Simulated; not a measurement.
# Electron bands of 2H-ZrCl₂ bilayer, 2H (AA')

2H-ZrCl₂ bilayer, 2H (AA'), with a = 3.375 Å in the plane. The bands below were calculated with the PBE functional (a plane-wave cutoff of 420 eV and 18 × 18 × 1 k-points). Zero is the top of the valence band.

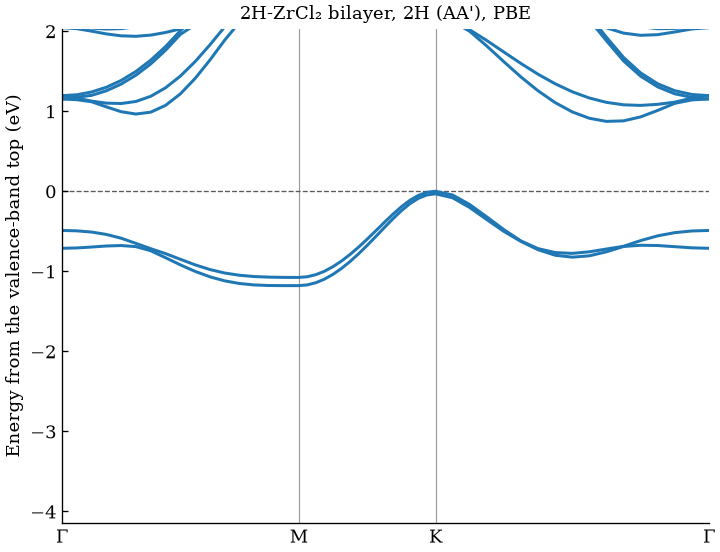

**Where on the path is the highest filled state?** At K.

**Where is the bottom of the conduction band?** Between Γ and K (about 37 % of the way from Γ).

**Is the gap on this path direct, and how large is it?** Indirect, 0.87 eV; the smallest vertical gap is 1.55 eV.

PBE as a rule gives too small a gap, so the measured one is probably larger.

The run (SCF, bands and DOS, PBE-D3(BJ), ZrCl2, 6 atoms, k-mesh 18×18×1, cutoff 420 eV) took 48 s on 2 threads of Arm Neoverse N1, shared host.
